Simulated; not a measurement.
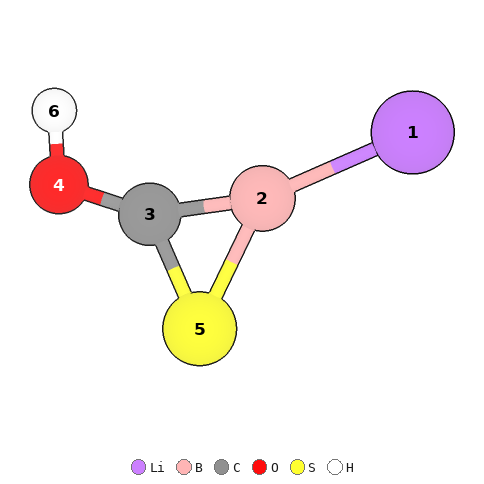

Numbered structure. Charge +1, singlet. The computed structure is the end point of a PBE0-D4/def2-TZVP optimisation. No frequency run is at hand to confirm it as a minimum.

List the bonds and their lengths.

```
  bond  length (Å)
Li1–B2       2.189
 B2–C3       1.525
 B2–S5       1.901
 C3–O4       1.278
 C3–S5       1.645
 O4–H6       0.972
```

Run time: the PBE0-D4/def2-TZVP run behind this (6 atoms in its input) took 20 s of wall time on 2 threads of Arm Neoverse V2. The host was shared, and the program was a development build.
